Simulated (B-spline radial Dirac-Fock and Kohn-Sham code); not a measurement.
The ion Bk³²⁺ ([Kr] 4d10 4f14 5s2 5p3). Level of theory: the impulse approximation on the Dirac–Fock momentum density (average of configuration); calculated with a radial B-spline solver.

A figure with this caption is to be made: «The total Compton profile J(pz).» What will it show?

J(0) = 3.18 a.u.⁻¹; the profile falls to half at pz ≈ 7.6 a.u. and is 2.87 at 2 a.u. and 2.34 at 4 a.u. Its area over all pz is the number of electrons, 65.

The result:

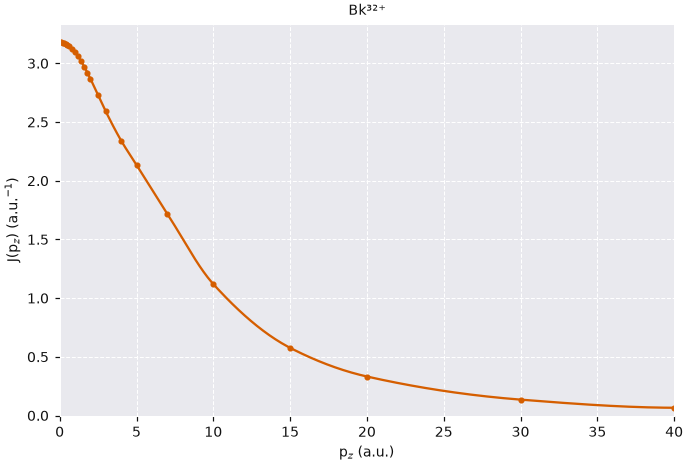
